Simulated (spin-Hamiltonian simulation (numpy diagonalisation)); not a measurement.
# Magnetometry of isolated spins: Mn²⁺

Computed from a spin Hamiltonian for Mn²⁺ in a powder, as isolated centres without exchange between them. Spin S = 5/2; g = 2.0063, 2.0092 and 2.0082 along x, y and z; D = −2130 MHz. χ is taken as moment over field at 0.5 T.

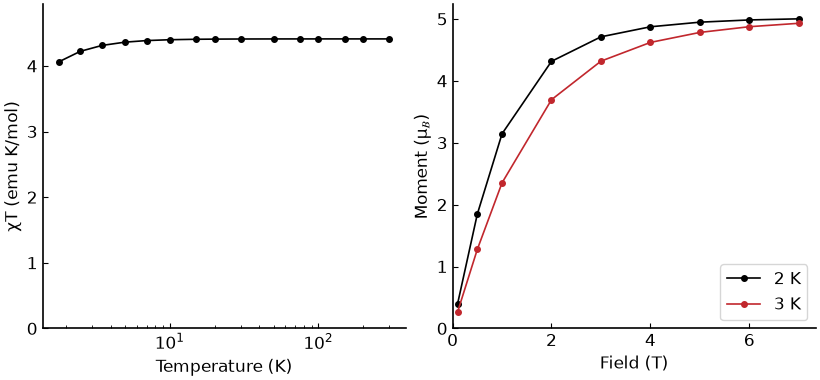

At 300 K χT is 4.411 emu K/mol, an effective moment of 5.94 μ_B. Free spins with S = 5/2 and these g values give the same: N_A μ_B² g² S(S + 1)/3k_B = 4.411. On cooling to 1.8 K it falls by 7.9 %. The field of 0.5 T used here begins to saturate the spins at such temperatures, which accounts for it. At 2 K and 7 T the moment is 5.00 μ_B, close to the saturation value g S = 5.02 μ_B.
